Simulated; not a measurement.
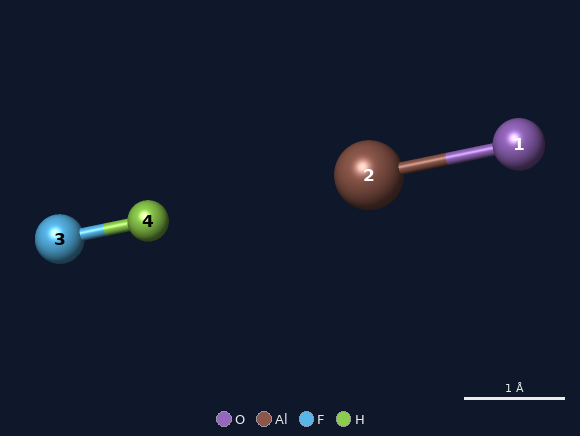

The atoms are numbered. Charge −1, singlet. The computed structure is the end point of a PBE0-D4/def2-TZVPD optimisation. No frequency run is at hand to confirm it as a minimum.

Which atoms are bonded, and how long are the bonds?

```csv
bond,length (Å)
O1–Al2,1.631
F3–H4,0.963
```

The PBE0-D4/def2-TZVPD run behind this (4 atoms in its input) took 11 s of wall time on 2 threads of Intel Xeon 6975P-C. The host was shared, so the time is rough. The program was a development build.
